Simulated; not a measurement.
Two G0W0 runs on PtSe2/PtSe2 (1T multilayer).

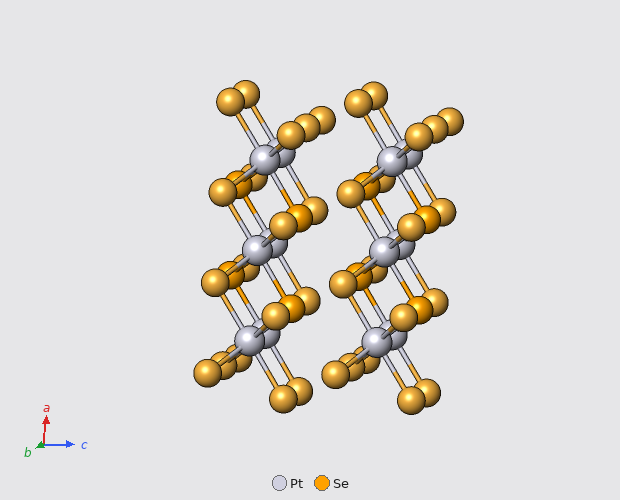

The structure (platinum light grey, selenium orange). 2×1×1 cells are drawn. Some periodic images of atoms are drawn too.

The cell holds 6 atoms: 2 Pt and 4 Se. Its edges and angles: a = 3.708 Å, b = 3.708 Å, c = 37.900 Å, α = 90.0°, β = 90.0°, γ = 120.0°. Regions: layer 1 (PtSe2), 3 atoms (1 Pt and 2 Se); layer 2 (PtSe2), 3 atoms (1 Pt and 2 Se). Vacuum lies along c.

```xyz
6
Lattice="3.7076 0.0000 0.0000 -1.8538 3.2109 0.0000 0.0000 0.0000 37.9000" Properties=species:S:1:pos:R:3
Pt    0.0000    0.0000   16.5708
Se    0.0000    2.1406   17.8308
Se    1.8538    1.0703   15.2830
Pt    0.0000    0.0000   21.3292
Se    0.0000    2.1406   22.6170
Se    1.8538    1.0703   20.0692
```

The structure was relaxed with LDA. The runs that relaxed it are not among those shown. Spin-orbit coupling is left out unless a run names it. PAW set soft_2, made with PBE.

The first (start LDA, 6×6×1 mesh, 600 empty bands, screening to 70 eV; 1 × NVIDIA H100 80GB HBM3 (shared by 6 runs) with 3 threads of AMD EPYC 7R13 (Zen 3), shared host) gave, on its mesh: starting gap 0.63 eV, G0W0 gap 1.15 eV, mean of 1 + 4πα/V (set by the cell height) 4.63, 78 s.

The second changes empty bands from 600 to 239 and screening cutoff (eV) from 70.0 to 38. What does it give?

It gave: starting gap 0.63 eV, G0W0 gap 1.10 eV, mean of 1 + 4πα/V (set by the cell height) 4.78, 21 s. The G0W0 gap moves by −0.05 eV, +0.00 eV from the start and −0.05 eV from the correction. Σc changes by +0.31 eV at the valence top and +0.26 eV at the conduction bottom, and Σx − Vxc between them by +0.00 eV.

Limits: not at the basis limit; coarse mesh for a sheet; no spin polarisation; d states lean on the start; no spin-orbit coupling.

[Paths, hosts, dates, memory and timing lines, banners, echoed tables and standing remarks are left out of the program output.]

[Logs are printed without paths, hosts, clocks, repeated set-up lines and the standing remarks that a program may print on its own settings, such as how far it seeks lower states.]

[Runs of the session that timed out or met a known fault of the program may be left out.]

[Cells called generated may have been cut or substituted from an entry of the Crystallography Open Database or the Materials Project.]

[Hosts, paths, dates, database ids (printed as entryN), source tags and the programs' standing remarks are cut or masked in the printed files.]
